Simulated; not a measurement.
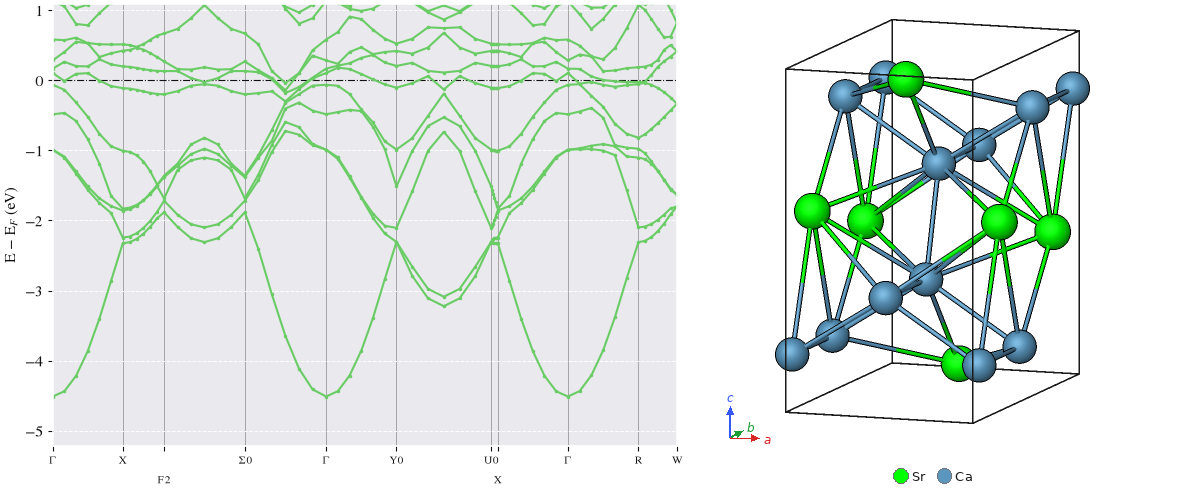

Band structure of SrCa2, space group Imma (No. 74), 6 atoms in the cell, a structure borrowed from another compound, beside the structure. Level of theory: DFT with r2SCAN, PAW plane waves, no spin polarisation, 8×8×8 k mesh, 500 eV cutoff, Fermi-Dirac smearing of 0.1 eV. Energies are counted from the Fermi level. The path runs straight from each named point to the next. The path has few k points, so lines between them are rough.

A metal: bands cross the Fermi level along this path. The last band that the electron count would fill rises to 0.18 eV above the Fermi level between Γ and Y0, leaving holes there, and the next band dips to 0.18 eV below it between Σ0 and Γ, holding electrons: an overlap of 0.36 eV. At X the nearest levels lie 0.11 eV below and 0.20 eV above the Fermi level.

The structure was built from a prototype or by substitution, so it need not be a known phase. The atoms aren't at rest in this cell (largest force 0.5 eV/Å), so the relaxed material can differ. The cell is at 13 GPa in this functional.

The run behind this (6 atoms in its input) took 2.1 min (wall time) on one thread (processor not recorded). The program was a development build.
